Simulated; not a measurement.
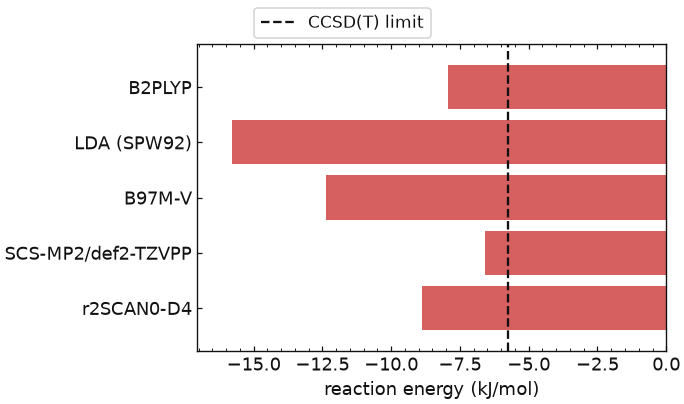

Electronic reaction energy of CH₄Cl₂Si (ClC[SiH2]Cl) + BH₂Cl (BCl) → CH₃BCl₂ (ClBCCl) + SiH₃Cl ([SiH3]Cl) (SMILES in brackets) at several levels (functionals in def2-TZVPP unless a basis is named), isolated molecules at PBE0-D4 triple-zeta geometries, minima by their frequencies, no zero-point or thermal terms. The line is frozen-core CCSD(T) at the basis limit (MP2 extrapolated from triple and quadruple zeta, plus CCSD(T) less MP2 in a smaller set). B2PLYP holds a correlation term that converges slowly with the basis, so part of the distance to the limit is basis error. No dispersion term is added to B2PLYP. The distance of SCS-MP2/def2-TZVPP to the limit includes basis error.

Question: What do zero-point energy and temperature add?

Answer: Zero-point change 0.7 kJ/mol; at 298.15 K and 1 bar the CCSD(T) limit plus thermal terms gives an enthalpy of reaction of −6.2 and a free energy of −5.4 kJ/mol (harmonic PBE0-D4 modes, ideal gas).

Question: Give the values.

Answer:
```csv
level,kJ/mol,less CCSD(T) limit
B2PLYP,−7.9,−2.2
LDA (SPW92),−15.8,−10.1
B97M-V,−12.4,−6.6
SCS-MP2/def2-TZVPP,−6.6,−0.8
r2SCAN0-D4,−8.9,−3.1
CCSD(T) limit,−5.7,0.0
```

Caveats: one conformer of each flexible molecule.
